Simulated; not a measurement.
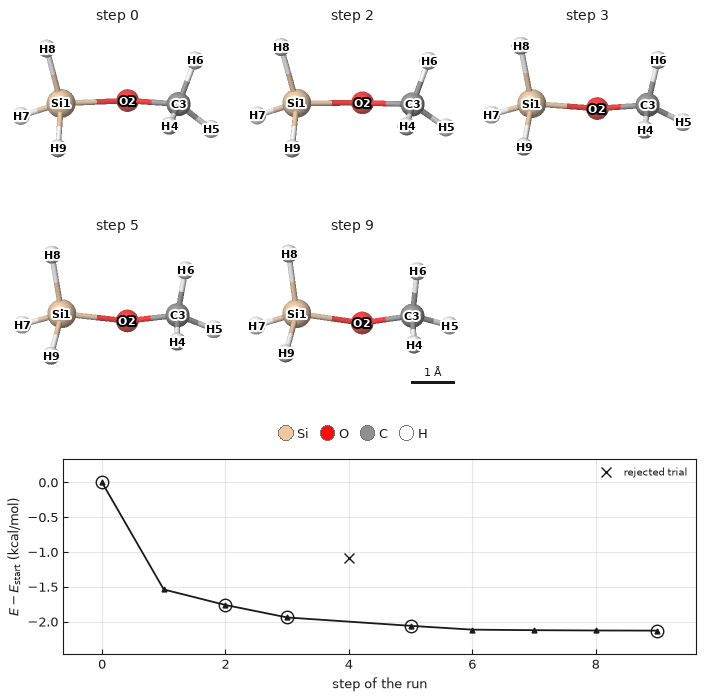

Frames of a relaxation of CH6OSi, marked on the history of the run. Style: ball-and-stick. Shown face on.

The run prepares the start of a later molecular dynamics calculation, from a guessed geometry.

All numbers below come from an electronic-structure code, RKS PBE0/def2-SVP.

Input
```yaml
crystal:
  periodic: [false, false, false]
  atoms:
    - { symbol: Si, position_ang: [0.0, 0.0, 0.0] }
    - { symbol: O, position_ang: [0.0, 0.0, 1.68] }
    - { symbol: C, position_ang: [-1.1112, -0.3437, 2.4945] }
    - { symbol: H, position_ang: [-1.814, -0.9775, 1.9143] }
    - { symbol: H, position_ang: [-0.7584, -0.9037, 3.3856] }
    - { symbol: H, position_ang: [-1.6313, 0.5809, 2.8212] }
    - { symbol: H, position_ang: [1.3768, 0.0, -0.4862] }
    - { symbol: H, position_ang: [-0.6877, 1.1914, -0.4862] }
    - { symbol: H, position_ang: [-0.6877, -1.1914, -0.4862] }
basis:
  gaussian: { orbitals: def2-SVP }
hamiltonian:
  xc: pbe0
relax:
  f_tol: 0.02
  max_steps: 40
```

Run as
```bash
dft run input.yaml --threads 1 --pin off --max-ram 2048MiB --backend cpu --events-out ev --progress --plain --runs-dir out
```

Describe the path.

The largest moves after the best rigid fit, 0.34 Å, are those of H5 and H6. Largest moves by element: H 0.34 Å, O 0.29 Å, C 0.05 Å, Si 0.02 Å. Among the contacts that change: Si1–H8 1.459 → 1.498 Å, Si1–H7 1.460 → 1.487 Å, O2–C3 1.420 → 1.399 Å, Si1–O2 1.680 → 1.663 Å. Among the angles between lasting bonds that change: O2–Si1–H7 109.5° → 106.6°, O2–C3–H4 109.5° → 112.2°. Among other motions, groups turn about O2–C3 by about 35°. After 8 accepted moves (9 points after the start) the energy has fallen by 2.13 kcal/mol. The largest force component goes from 1.3 to 0.0023 eV/Å. The line search rejected the trial step at point 4 of the run, counted from 0. The forces were under the threshold at step 6 (counted from 0), but the run went on from there. The run took 13 s on 1 thread of Intel(R) Xeon(R) Platinum 8559C (Emerald Rapids) (shared host), peak memory 0.15 GiB. From step 0 to 2: H7 moves most (0.06 Å), energy −1.76 kcal/mol. From step 2 to 3: H atoms move most (0.14 Å), energy −0.18 kcal/mol. From step 3 to 5: H5 moves most (0.08 Å), energy −0.12 kcal/mol. From step 5 to 9: H6 moves most (0.11 Å), energy −0.07 kcal/mol.
